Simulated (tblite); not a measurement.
**C₈H₁₄F₂: geometry relaxation**

The run: geometry relaxation of C₈H₁₄F₂. Method and program: GFN2-xTB geometry optimisation, gas phase (tblite 0.8.0).

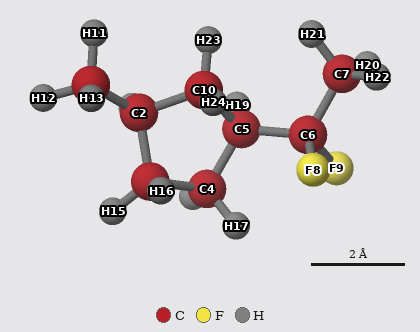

Fig. 1: The input geometry (ball-and-stick view, seen at a tilt; atoms are numbered from 1 in the order of the input). Bond lengths as drawn: C–C 1.47 to 1.53 Å, C–F 1.39 to 1.41 Å and C–H 1.09 to 1.14 Å.

Summary

| quantity | value |
| --- | --- |
| outcome | converged |
| total energy | −919.0113 eV |
| hardware | 1 CPU thread, shared host |
| wall time | 1.6 s |
| peak memory | 0.18 GiB |

The input
```
{"job": {"kind": "relax", "xc": "GFN2-xTB", "basis": "xTB"}, "charge": 0, "multiplicity": 1}
C     -2.820000     0.623600    -0.084200
C     -1.588300    -0.164700    -0.223200
C     -1.233600    -1.072900     0.943800
C      0.143800    -1.532600     0.486500
C      0.731800    -0.395500    -0.294100
C      2.089100     0.028000     0.144700
C      2.666300     1.173100    -0.658800
F      2.068300     0.264000     1.510800
F      2.955000    -1.059900    -0.076900
C     -0.324700     0.690300    -0.220800
H     -2.844300     1.364200    -0.936500
H     -3.729300    -0.041300    -0.248900
H     -2.975100     1.122000     0.891100
H     -1.544000    -0.824600    -1.128200
H     -1.907500    -1.915200     1.091800
H     -1.185700    -0.460800     1.879500
H      0.761400    -1.704300     1.383300
H      0.047900    -2.392500    -0.187200
H      0.760900    -0.699100    -1.370200
H      3.349400     0.804800    -1.433900
H      1.896200     1.825600    -1.117700
H      3.262500     1.805400     0.022400
H     -0.303400     1.359900    -1.098500
H     -0.288500     1.222100     0.732700
```

The first line tells a small driver script what to run in tblite; the rest is the geometry in Å.

Launch command:
```bash
OMP_NUM_THREADS=1 python <driver script> task.json out
```

Output
```
step      E/eV     max force
  0    -918.30863    2.920
  1    -918.57192    0.710
  2    -918.65538    0.600
  3    -918.73672    0.589
  4    -918.77200    0.375
  5    -918.79494    0.346
  6    -918.81113    0.296
  7    -918.82387    0.273
  8    -918.83251    0.237
  9    -918.83964    0.178
 10    -918.84649    0.189
 11    -918.85403    0.215
 12    -918.86173    0.239
 13    -918.86921    0.190
 14    -918.87683    0.185
 15    -918.88428    0.199
 16    -918.89047    0.181
 17    -918.89595    0.171
 18    -918.90234    0.263
 19    -918.91133    0.322
 20    -918.92334    0.320
 21    -918.93579    0.199
 22    -918.94512    0.198
 23    -918.95232    0.183
 24    -918.95988    0.197
 25    -918.96688    0.158
 26    -918.97207    0.152
 27    -918.97564    0.131
 28    -918.97874    0.110
 29    -918.98178    0.098
 30    -918.98417    0.089
 31    -918.98574    0.064
 32    -918.98698    0.071
 33    -918.98840    0.070
 34    -918.99008    0.084
 35    -918.99175    0.083
 36    -918.99308    0.078
 37    -918.99405    0.071
 38    -918.99487    0.063
 39    -918.99564    0.064
 40    -918.99645    0.053
 41    -918.99713    0.065
 42    -918.99790    0.071
 43    -918.99875    0.067
 44    -918.99953    0.055
 45    -919.00016    0.050
 46    -919.00074    0.045
 47    -919.00132    0.046
 48    -919.00181    0.049
 49    -919.00219    0.038
 50    -919.00252    0.034
 51    -919.00286    0.039
 52    -919.00321    0.038
 53    -919.00353    0.036
 54    -919.00385    0.039
 55    -919.00419    0.040
 56    -919.00455    0.037
 57    -919.00486    0.032
 58    -919.00511    0.032
 59    -919.00535    0.038
 60    -919.00565    0.038
 61    -919.00603    0.039
 62    -919.00641    0.036
 63    -919.00672    0.036
 64    -919.00698    0.033
 65    -919.00720    0.033
 66    -919.00738    0.031
 67    -919.00756    0.035
 68    -919.00773    0.024
 69    -919.00789    0.030
 70    -919.00803    0.027
 71    -919.00817    0.028
 72    -919.00828    0.023
 73    -919.00838    0.021
 74    -919.00848    0.023
 75    -919.00859    0.023
 76    -919.00871    0.026
 77    -919.00887    0.025
 78    -919.00904    0.033
 79    -919.00922    0.030
 80    -919.00939    0.024
 81    -919.00953    0.023
 82    -919.00967    0.025
 83    -919.00980    0.025
 84    -919.00991    0.019
 85    -919.00999    0.017
 86    -919.01004    0.014
 87    -919.01007    0.010
 88    -919.01009    0.009
 89    -919.01011    0.011
 90    -919.01014    0.011
 91    -919.01018    0.013
 92    -919.01021    0.012
 93    -919.01025    0.010
 94    -919.01028    0.011
 95    -919.01033    0.016
 96    -919.01038    0.016
 97    -919.01044    0.016
 98    -919.01050    0.015
 99    -919.01057    0.017
100    -919.01064    0.017
101    -919.01070    0.016
102    -919.01074    0.015
103    -919.01077    0.013
104    -919.01082    0.017
105    -919.01088    0.022
106    -919.01098    0.029
107    -919.01108    0.028
108    -919.01116    0.019
109    -919.01121    0.017
110    -919.01125    0.013
111    -919.01129    0.012
112    -919.01131    0.011
113    -919.01133    0.009
```

Trajectory as extended XYZ (Å, eV, eV/Å), 9 of the 114 frames kept, from step=0 to step=113
```
24
Properties=species:S:1:pos:R:3:forces:R:3 step=0 energy=-918.30863
C    -2.8200    0.6236   -0.0842   -2.6290   0.4580  -1.1860
C    -1.5883   -0.1647   -0.2232    0.9400  -0.7850   0.1610
C    -1.2336   -1.0729    0.9438   -0.2520   0.0660   0.3910
C     0.1438   -1.5326    0.4865    0.1940  -0.9350   1.3810
C     0.7318   -0.3955   -0.2941   -0.4980   0.3870  -1.7250
C     2.0891    0.0280    0.1447    0.8360  -0.5340  -0.2180
C     2.6663    1.1731   -0.6588    0.3630   1.2710   0.2360
F     2.0683    0.2640    1.5108    0.4390  -0.0750  -0.8810
F     2.9550   -1.0599   -0.0769   -0.3450   0.4720   0.7390
C    -0.3247    0.6903   -0.2208   -0.3590   0.4380  -0.6560
H    -2.8443    1.3642   -0.9365   -0.1570  -0.4180   1.0780
H    -3.7293   -0.0413   -0.2489    0.9390   0.7290   0.2790
H    -2.9751    1.1220    0.8911    0.4220  -0.2100  -0.6480
H    -1.5440   -0.8246   -1.1282   -0.5420   0.7390   0.3690
H    -1.9075   -1.9152    1.0918   -0.0750   0.0980   0.0460
H    -1.1857   -0.4608    1.8795   -0.0330  -0.6260  -0.6160
H     0.7614   -1.7043    1.3833   -0.0890  -0.6090  -0.5100
H     0.0479   -2.3925   -0.1872    0.2050  -0.1410   0.6720
H     0.7609   -0.6991   -1.3702    0.5050   0.2360   0.5620
H     3.3494    0.8048   -1.4339   -0.3730  -0.0210   0.2340
H     1.8962    1.8256   -1.1177    0.4270  -0.5860   0.3300
H     3.2625    1.8054    0.0224   -0.1700  -0.2050  -0.2860
H    -0.3034    1.3599   -1.0985    0.0810  -0.0070   0.5670
H    -0.2885    1.2221    0.7327    0.1720   0.2590  -0.3210
24
Properties=species:S:1:pos:R:3:forces:R:3 step=14 energy=-918.87683
C    -2.9057    0.6525   -0.0713   -0.1830   0.0260  -0.0040
C    -1.6213   -0.1459   -0.2189   -0.0020  -0.0240  -0.0510
C    -1.2526   -1.1121    0.9047   -0.0290  -0.0260   0.0760
C     0.1584   -1.5740    0.5152   -0.0210  -0.0010   0.0750
C     0.7406   -0.4194   -0.3335    0.0810   0.0180  -0.1170
C     2.1245    0.0360    0.1283    0.1400  -0.0170   0.0490
C     2.7183    1.2066   -0.6465    0.0200   0.0940  -0.0190
F     2.1162    0.3375    1.4604   -0.1310   0.0590   0.1110
F     2.9896   -1.0304    0.0494   -0.0430  -0.0130  -0.0160
C    -0.3357    0.6735   -0.2894    0.0830   0.0460  -0.0520
H    -2.9817    1.3966   -0.8651    0.1080   0.0050   0.0890
H    -3.7704    0.0000   -0.1757    0.0260  -0.0900   0.0740
H    -2.9891    1.1562    0.8877    0.1710   0.0230   0.0420
H    -1.6993   -0.7192   -1.1465   -0.0170  -0.0590  -0.1060
H    -1.9478   -1.9394    1.0165   -0.0340  -0.0690  -0.0460
H    -1.2145   -0.5657    1.8474   -0.0590  -0.0030   0.0470
H     0.7836   -1.7619    1.3871   -0.0530  -0.0170   0.0310
H     0.1098   -2.4973   -0.0650    0.0570   0.0820   0.0000
H     0.8860   -0.7541   -1.3620   -0.0340  -0.0250  -0.1290
H     3.3512    0.8440   -1.4522   -0.0810  -0.0970  -0.0030
H     1.9301    1.8254   -1.0580   -0.0090   0.0600  -0.0110
H     3.3328    1.8111    0.0181   -0.0130  -0.0540   0.0250
H    -0.3132    1.3419   -1.1476    0.0440  -0.0020  -0.0530
H    -0.2215    1.2579    0.6243   -0.0220   0.0840  -0.0110
24
Properties=species:S:1:pos:R:3:forces:R:3 step=28 energy=-918.97874
C    -2.8566    0.6805    0.0605    0.0590  -0.0530  -0.0070
C    -1.6331   -0.1496   -0.2945    0.0310  -0.0540  -0.0210
C    -1.2903   -1.1753    0.7885    0.0630  -0.0040  -0.0010
C     0.1703   -1.5623    0.5240    0.0230   0.0140  -0.0410
C     0.7601   -0.4375   -0.3656   -0.0530  -0.0330   0.0200
C     2.0860    0.0954    0.1816   -0.0980  -0.0470   0.0160
C     2.7308    1.2152   -0.6221   -0.0060  -0.0700   0.0350
F     1.9162    0.4950    1.4815    0.0300   0.0480  -0.0670
F     2.9784   -0.9444    0.2660    0.0140   0.0040   0.0470
C    -0.3298    0.6427   -0.4394   -0.0210  -0.0410   0.0100
H    -3.0580    1.4305   -0.6997    0.0380   0.0500   0.0220
H    -3.7226    0.0284    0.1321   -0.0710   0.0070   0.0250
H    -2.7140    1.1663    1.0235   -0.0130   0.0790  -0.0570
H    -1.8186   -0.6806   -1.2334   -0.0160   0.0160  -0.0470
H    -1.9540   -2.0402    0.7574    0.0420   0.0530   0.0250
H    -1.3892   -0.7018    1.7662    0.0290  -0.0280   0.0130
H     0.7333   -1.6590    1.4530   -0.0440   0.0280  -0.0390
H     0.2281   -2.5199    0.0058    0.0300   0.0360  -0.0070
H     0.9624   -0.8330   -1.3660    0.0350   0.0540   0.0300
H     3.2231    0.7792   -1.4867   -0.0490   0.0200  -0.0510
H     1.9933    1.9447   -0.9416    0.0210  -0.0310   0.0500
H     3.4808    1.7006   -0.0035    0.0260   0.0350   0.0070
H    -0.2868    1.2033   -1.3742   -0.0380  -0.0170   0.0440
H    -0.2218    1.3417    0.3938   -0.0330  -0.0640  -0.0060
24
Properties=species:S:1:pos:R:3:forces:R:3 step=42 energy=-918.99790
C    -2.8327    0.6961    0.0740    0.0090  -0.0110   0.0040
C    -1.6446   -0.1757   -0.3098   -0.0240   0.0250   0.0040
C    -1.2838   -1.2058    0.7633   -0.0200   0.0230  -0.0050
C     0.1820   -1.5686    0.5055    0.0160  -0.0060  -0.0040
C     0.7621   -0.4398   -0.3737    0.0160   0.0320   0.0120
C     2.0652    0.1108    0.2059    0.0250   0.0380   0.0070
C     2.7275    1.2026   -0.6153    0.0110   0.0150  -0.0310
F     1.8555    0.5726    1.4774   -0.0290  -0.0020   0.0130
F     2.9541   -0.9212    0.3691    0.0210  -0.0120   0.0050
C    -0.3440    0.6186   -0.4590   -0.0300   0.0050   0.0000
H    -3.0296    1.4387   -0.6970    0.0130  -0.0080   0.0210
H    -3.7262    0.0886    0.2002    0.0100  -0.0060  -0.0070
H    -2.6350    1.2118    1.0127   -0.0110   0.0020  -0.0490
H    -1.8662   -0.6908   -1.2508    0.0380   0.0150   0.0080
H    -1.9320   -2.0797    0.7346   -0.0120   0.0040  -0.0010
H    -1.3841   -0.7377    1.7429   -0.0020  -0.0180   0.0290
H     0.7290   -1.6404    1.4430    0.0390  -0.0270   0.0360
H     0.2798   -2.5243   -0.0048   -0.0460  -0.0490  -0.0220
H     1.0016   -0.8202   -1.3705   -0.0140  -0.0060   0.0030
H     3.1346    0.7740   -1.5257   -0.0250  -0.0290  -0.0320
H     2.0000    1.9677   -0.8633    0.0150   0.0470   0.0150
H     3.5395    1.6429   -0.0409   -0.0120  -0.0070   0.0090
H    -0.3090    1.1852   -1.3884    0.0000  -0.0050  -0.0130
H    -0.2556    1.3145    0.3782    0.0120  -0.0200  -0.0030
24
Properties=species:S:1:pos:R:3:forces:R:3 step=56 energy=-919.00455
C    -2.8279    0.6972    0.0619   -0.0190   0.0040  -0.0020
C    -1.6395   -0.1790   -0.2981    0.0210  -0.0040  -0.0190
C    -1.2815   -1.2079    0.7764    0.0070  -0.0010  -0.0030
C     0.1795   -1.5841    0.4968   -0.0050  -0.0030   0.0210
C     0.7658   -0.4426   -0.3664    0.0010  -0.0150   0.0060
C     2.0593    0.1275    0.2172   -0.0080  -0.0120  -0.0060
C     2.7205    1.2080   -0.6218   -0.0070  -0.0150   0.0110
F     1.8290    0.6122    1.4763    0.0130  -0.0160   0.0130
F     2.9601   -0.8901    0.4084   -0.0140   0.0010   0.0070
C    -0.3418    0.6145   -0.4492    0.0300   0.0060  -0.0090
H    -3.0157    1.4254   -0.7237   -0.0080   0.0060  -0.0100
H    -3.7225    0.0947    0.1929   -0.0240  -0.0230   0.0010
H    -2.6355    1.2335    0.9878   -0.0020   0.0120   0.0290
H    -1.8449   -0.6995   -1.2386   -0.0180  -0.0180  -0.0200
H    -1.9373   -2.0768    0.7481    0.0020   0.0010   0.0000
H    -1.3731   -0.7492    1.7620    0.0230   0.0240  -0.0170
H     0.7376   -1.6925    1.4257    0.0170  -0.0020  -0.0040
H     0.2454   -2.5309   -0.0391   -0.0010   0.0240   0.0000
H     1.0117   -0.8176   -1.3637   -0.0070   0.0050   0.0050
H     3.0531    0.7789   -1.5622   -0.0120   0.0010  -0.0080
H     2.0198    2.0150   -0.8111    0.0120  -0.0030   0.0210
H     3.5815    1.5937   -0.0808    0.0070   0.0140  -0.0130
H    -0.3082    1.1806   -1.3787    0.0010   0.0050  -0.0170
H    -0.2473    1.3088    0.3875   -0.0100   0.0060   0.0110
24
Properties=species:S:1:pos:R:3:forces:R:3 step=71 energy=-919.00817
C    -2.8396    0.6834    0.0431    0.0010   0.0000  -0.0040
C    -1.6337   -0.1768   -0.3021    0.0000  -0.0220   0.0150
C    -1.2717   -1.1849    0.7907    0.0150  -0.0200   0.0130
C     0.1766   -1.5865    0.4906    0.0100   0.0080  -0.0010
C     0.7694   -0.4390   -0.3590    0.0000   0.0090  -0.0080
C     2.0641    0.1233    0.2282    0.0060  -0.0080   0.0000
C     2.7162    1.2055   -0.6145   -0.0030   0.0010   0.0020
F     1.8434    0.6000    1.4918   -0.0040  -0.0060   0.0000
F     2.9626   -0.8978    0.4087   -0.0030  -0.0080  -0.0020
C    -0.3369    0.6211   -0.4456   -0.0100  -0.0040  -0.0080
H    -3.0317    1.4085   -0.7446   -0.0010  -0.0020  -0.0050
H    -3.7252    0.0634    0.1636    0.0070   0.0090   0.0000
H    -2.6673    1.2224    0.9723   -0.0050   0.0010   0.0010
H    -1.8269   -0.7119   -1.2379   -0.0040  -0.0030   0.0070
H    -1.9381   -2.0456    0.8030   -0.0120   0.0030  -0.0060
H    -1.3318   -0.6941    1.7632    0.0050   0.0060  -0.0070
H     0.7480   -1.7277    1.4072   -0.0080   0.0030  -0.0030
H     0.2148   -2.5206   -0.0699   -0.0040   0.0130   0.0130
H     1.0196   -0.8073   -1.3577   -0.0080  -0.0010   0.0000
H     2.9796    0.7920   -1.5835    0.0040   0.0120  -0.0080
H     2.0273    2.0341   -0.7418    0.0130   0.0170   0.0060
H     3.6181    1.5567   -0.1184   -0.0080  -0.0070   0.0110
H    -0.2958    1.1882   -1.3746   -0.0050   0.0040  -0.0030
H    -0.2527    1.3135    0.3946    0.0130  -0.0040  -0.0120
24
Properties=species:S:1:pos:R:3:forces:R:3 step=85 energy=-919.00999
C    -2.8451    0.6777    0.0359    0.0090  -0.0060  -0.0030
C    -1.6358   -0.1821   -0.2991    0.0020   0.0070  -0.0040
C    -1.2637   -1.1738    0.8045   -0.0110   0.0050  -0.0050
C     0.1779   -1.5831    0.4880   -0.0070  -0.0050   0.0080
C     0.7665   -0.4396   -0.3705    0.0010  -0.0100   0.0020
C     2.0607    0.1183    0.2208    0.0010  -0.0020   0.0050
C     2.7211    1.2129   -0.5989    0.0010   0.0020  -0.0020
F     1.8372    0.5782    1.4905    0.0060  -0.0040   0.0050
F     2.9557   -0.9083    0.3893    0.0080   0.0030  -0.0030
C    -0.3418    0.6178   -0.4606    0.0050  -0.0020  -0.0010
H    -3.0372    1.3939   -0.7604   -0.0020  -0.0040   0.0100
H    -3.7278    0.0540    0.1584    0.0020   0.0160   0.0050
H    -2.6788    1.2258    0.9613   -0.0010  -0.0050  -0.0160
H    -1.8304   -0.7316   -1.2266   -0.0020   0.0010   0.0080
H    -1.9362   -2.0291    0.8384    0.0040  -0.0080   0.0050
H    -1.3061   -0.6658    1.7690   -0.0030  -0.0020  -0.0020
H     0.7575   -1.7250    1.3986    0.0080   0.0000   0.0110
H     0.2055   -2.5193   -0.0687   -0.0080   0.0020  -0.0090
H     1.0166   -0.8140   -1.3664    0.0020   0.0030  -0.0100
H     2.9453    0.8364   -1.5924   -0.0020   0.0030  -0.0020
H     2.0588    2.0698   -0.6694   -0.0040  -0.0010   0.0030
H     3.6467    1.5121   -0.1123   -0.0030   0.0040   0.0030
H    -0.3080    1.1771   -1.3946    0.0000  -0.0020   0.0010
H    -0.2503    1.3173    0.3728   -0.0040   0.0050  -0.0080
24
Properties=species:S:1:pos:R:3:forces:R:3 step=99 energy=-919.01057
C    -2.8421    0.6804    0.0328    0.0080   0.0040  -0.0010
C    -1.6368   -0.1854   -0.2993    0.0090  -0.0030  -0.0040
C    -1.2633   -1.1703    0.8096    0.0040  -0.0010   0.0010
C     0.1757   -1.5850    0.4891    0.0100  -0.0030  -0.0030
C     0.7677   -0.4433   -0.3700    0.0070  -0.0040  -0.0020
C     2.0629    0.1147    0.2214   -0.0040   0.0040  -0.0060
C     2.7151    1.2214   -0.5896   -0.0040   0.0040   0.0020
F     1.8476    0.5579    1.4982   -0.0090   0.0000  -0.0050
F     2.9641   -0.9097    0.3703   -0.0030  -0.0070   0.0020
C    -0.3420    0.6123   -0.4707    0.0090  -0.0100   0.0070
H    -3.0358    1.3889   -0.7692   -0.0030   0.0090  -0.0070
H    -3.7279    0.0642    0.1671    0.0020  -0.0060   0.0040
H    -2.6683    1.2377    0.9507   -0.0010   0.0050   0.0040
H    -1.8355   -0.7419   -1.2211   -0.0030  -0.0010  -0.0100
H    -1.9343   -2.0265    0.8519   -0.0100   0.0020   0.0000
H    -1.3027   -0.6566    1.7709    0.0070   0.0030   0.0070
H     0.7581   -1.7346    1.3969    0.0040   0.0080   0.0080
H     0.1950   -2.5188   -0.0716   -0.0040  -0.0060  -0.0070
H     1.0228   -0.8197   -1.3642   -0.0010  -0.0060  -0.0040
H     2.9298    0.8598   -1.5910   -0.0060   0.0040   0.0080
H     2.0530    2.0798   -0.6403   -0.0070  -0.0030  -0.0010
H     3.6454    1.5133   -0.1072   -0.0050   0.0010   0.0000
H    -0.3095    1.1602   -1.4119    0.0020  -0.0010   0.0170
H    -0.2508    1.3211    0.3548    0.0000   0.0080  -0.0090
24
Properties=species:S:1:pos:R:3:forces:R:3 step=113 energy=-919.01133
C    -2.8301    0.6896    0.0293   -0.0030   0.0010  -0.0010
C    -1.6324   -0.1877   -0.3004   -0.0020   0.0000   0.0000
C    -1.2584   -1.1645    0.8158    0.0020   0.0000  -0.0020
C     0.1744   -1.5944    0.4866   -0.0010  -0.0010   0.0020
C     0.7713   -0.4576   -0.3754    0.0010  -0.0020   0.0010
C     2.0606    0.1062    0.2214    0.0040  -0.0050   0.0010
C     2.6934    1.2348   -0.5740    0.0000   0.0000   0.0030
F     1.8420    0.5274    1.5053   -0.0060   0.0060  -0.0040
F     2.9745   -0.9088    0.3538    0.0010  -0.0040  -0.0020
C    -0.3346    0.6007   -0.4854    0.0000   0.0000  -0.0010
H    -3.0308    1.3837   -0.7840    0.0000   0.0010   0.0000
H    -3.7162    0.0787    0.1854    0.0010   0.0010   0.0030
H    -2.6442    1.2642    0.9342    0.0000  -0.0040   0.0020
H    -1.8398   -0.7511   -1.2163   -0.0010  -0.0020   0.0010
H    -1.9380   -2.0133    0.8720    0.0030   0.0050   0.0050
H    -1.2825   -0.6409    1.7727   -0.0030  -0.0010  -0.0080
H     0.7607   -1.7483    1.3914    0.0010  -0.0020  -0.0020
H     0.1809   -2.5285   -0.0744   -0.0050   0.0040  -0.0010
H     1.0317   -0.8386   -1.3666    0.0040  -0.0010   0.0030
H     2.8958    0.8978   -1.5861    0.0020  -0.0010  -0.0010
H     2.0229    2.0877   -0.5962   -0.0010   0.0040  -0.0020
H     3.6277    1.5242   -0.0986    0.0030   0.0040   0.0030
H    -0.3014    1.1375   -1.4325   -0.0030   0.0010  -0.0020
H    -0.2391    1.3209    0.3296    0.0030  -0.0030   0.0030
```

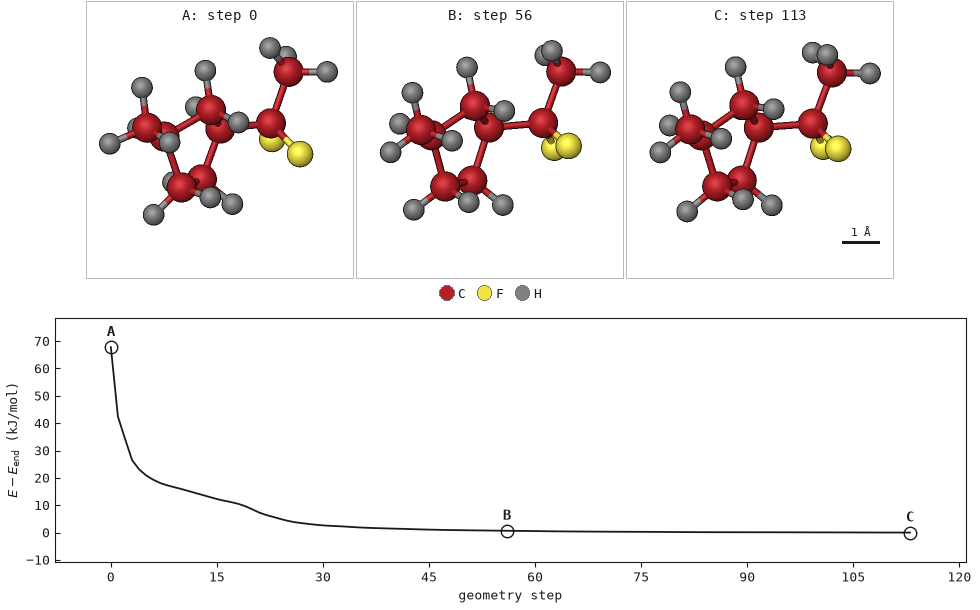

Fig. 2: Frames of the relaxation (ball-and-stick view, seen at a tilt) above the curves, on which the letters mark them (steps are counted from 0).

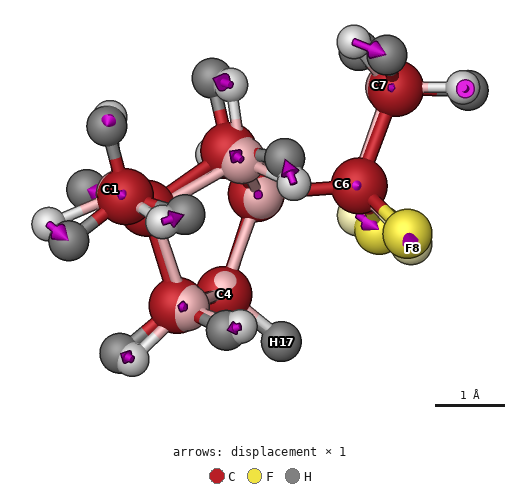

Fig. 3: Start (faint) and end (solid) with the displacements as pink arrows, at true length (ball-and-stick view, seen at a tilt). The two geometries are laid on each other by the best rigid fit. The energy falls by 67.8 kJ/mol in 113 geometry steps. The largest force component goes from 2.6 to 0.008 eV/Å. The atom that moves furthest after the best rigid fit is H21 (0.60 Å). Largest moves by element: H 0.60 Å, F 0.46 Å, C 0.28 Å. Among the contacts that change: C1–C2 1.469 → 1.521 Å, C1–H12 1.138 → 1.088 Å, C4–C5 1.499 → 1.546 Å, C1–H11 1.129 → 1.088 Å. Among the angles that change: H17–C4–H18 115.3° → 107.7°, C1–C2–H14 115.2° → 109.2°, C2–C1–H13 116.3° → 110.5°. (Atoms are counted from 1 in the order of the input.)

Hardware used: one thread of Arm Neoverse N1. The machine was shared with other jobs.
